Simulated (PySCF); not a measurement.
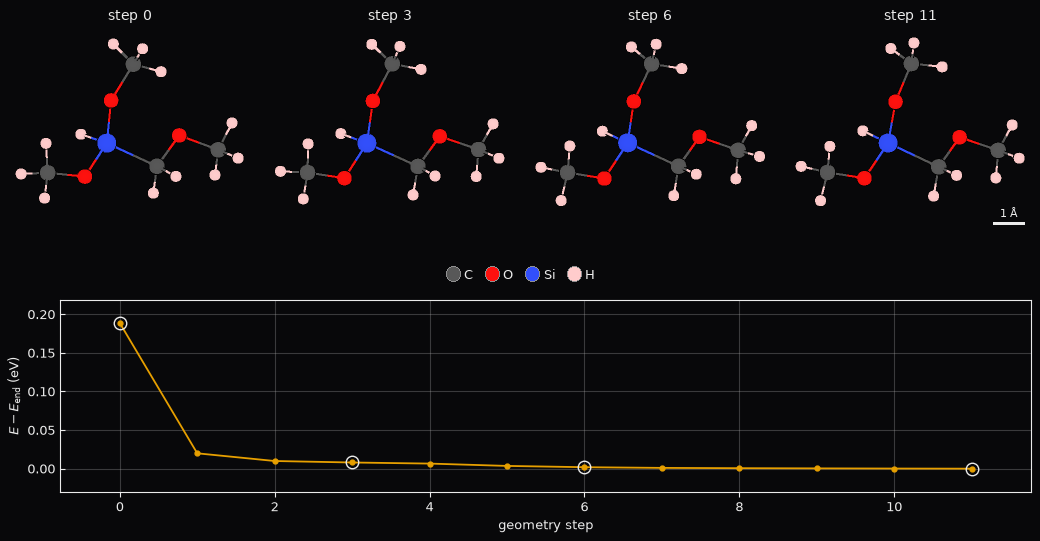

Frames of a relaxation of C₄H₁₂O₃Si, marked on the history of the run. Style: ball-and-stick. Shown at a tilt.

The start comes from GFN2-xTB. Its atoms were then displaced at random by about 0.01 Å.

The calculation used PBE0-D3(BJ)/def2-SVP geometry optimisation, gas phase in PySCF 2.14.0, density-fitted response routines. 

### What happens along the run?

The atom that moves furthest after the best rigid fit is an H atom (0.34 Å). Largest moves by element: H 0.34 Å, O 0.20 Å, C 0.08 Å, Si 0.06 Å. Near-neighbour distances that change, for instance: C–H 1.057 → 1.108 Å, C–O 1.424 → 1.393 Å, C–Si 1.847 → 1.878 Å, C–H 1.084 → 1.111 Å. Bond angles that change, for instance: Si–C–H 113.4° → 109.3°, O–C–H 104.7° → 108.1°, O–C–H 108.8° → 111.8°. Among other motions, groups turn about C–O by about 25°. Over 11 geometry steps the energy falls by 0.189 eV. From step 0 to 3: an H atom moves most (0.12 Å), energy −0.181 eV. From step 3 to 6: H atoms move most (0.14 Å), energy −0.006 eV. From step 6 to 11: an H atom moves most (0.09 Å), energy −0.002 eV.

```csv
step,"E − E(0), eV"
0,0.0000
1,-0.1688
2,-0.1787
3,-0.1807
4,-0.1821
5,-0.1851
6,-0.1868
7,-0.1877
8,-0.1880
9,-0.1883
10,-0.1885
11,-0.1887
```

Run time: the PBE0-D3(BJ)/def2-SVP geometry optimisation behind this (20 atoms in its input) needed 5.6 min of wall time on one thread of Intel Xeon at 2.7 GHz, with a peak memory of 0.74 GiB. The host was shared with other jobs.
